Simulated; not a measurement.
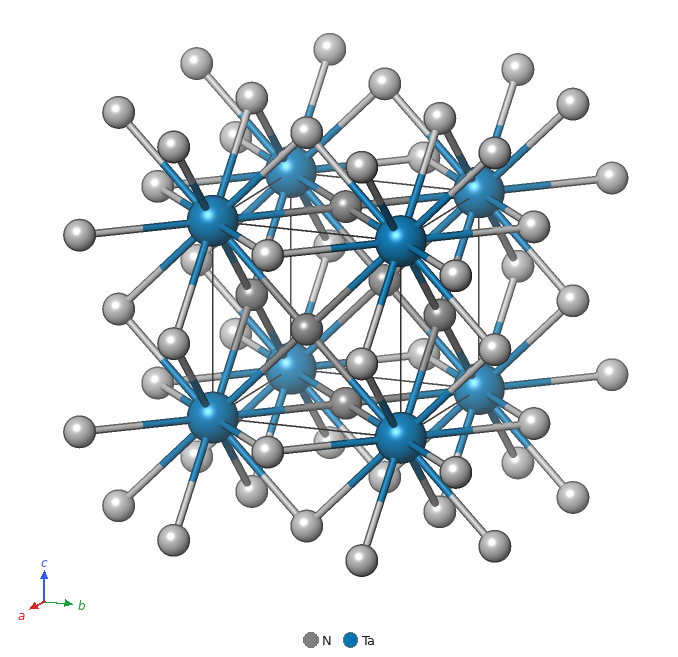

The structure above is drawn in ball-and-stick style and viewed slightly off an axis. Thin lines show the simulation cell, with boundary atoms drawn in all their periodic places. Bonded atoms from the next cells complete the picture, in fainter colours.

```yaml
crystal:
  lattice:
    - [3.39083, 0.00000, 0.00000]
    - [0.00000, 3.39083, 0.00000]
    - [0.00000, 0.00000, 3.39083]
  atoms:
    - { symbol: N, position: [0.00000, 0.50000, 0.50000] }
    - { symbol: N, position: [0.50000, 0.00000, 0.50000] }
    - { symbol: N, position: [0.50000, 0.50000, 0.00000] }
    - { symbol: Ta, position: [0.00000, 0.00000, 0.00000] }
```

Setup: DFT, PAW plane waves, PBE; a cutoff energy of 420 eV, a 10×10×10 grid in reciprocal space, Fermi-Dirac smearing of 0.086 eV, no spin polarisation. The pressure of the cell is -27 GPa.

### What does a Bader analysis give?

Ta +2.53 e; N -0.84 e.

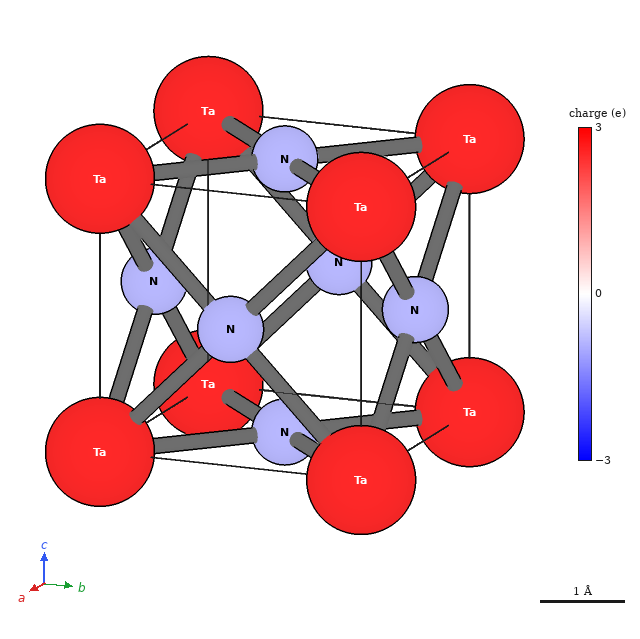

The atoms coloured by those charges.

The geometry is that of a generated cell, made by putting these elements into a known structure type (the compound may or may not exist in this form), without relaxation. It was run through an electronic-structure code as a DFT input.

At this level of theory the cell isn't at rest (stretched, at -27 GPa), so its distances can differ from those at equilibrium, the more so the softer the solid.

Timing: the run behind this (4 atoms in its input) took 29 s on one thread (processor not recorded). The program was a development build.
